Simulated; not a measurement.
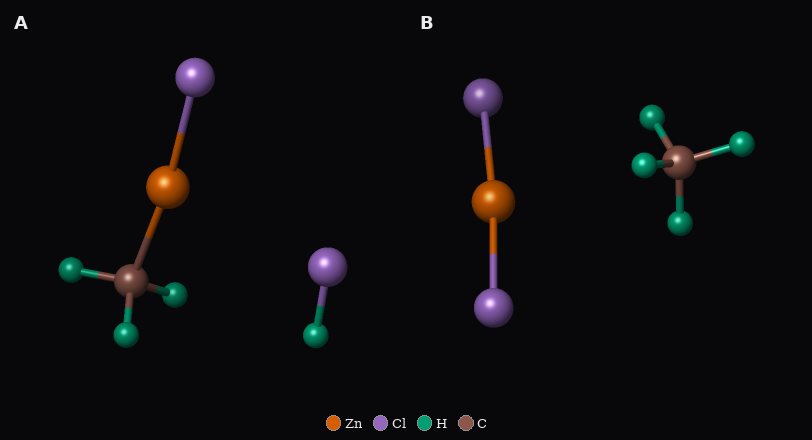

2 stationary structures of one formula. Geometries: PBE0-D4/def2-TZVP. Electronic energies: CCSD(T)/CBS estimate with 3s3p of Cu, Zn: MP2 correlation extrapolated from def2-TZVPP and def2-QZVPP, CCSD(T) minus MP2 from the smaller set, without zero-point energy. Each is one conformer, not always the lowest.

> Which structure is the most stable?

B is lowest (Cs, a minimum); A lies 136.7 kJ/mol above it (Cs, a minimum).
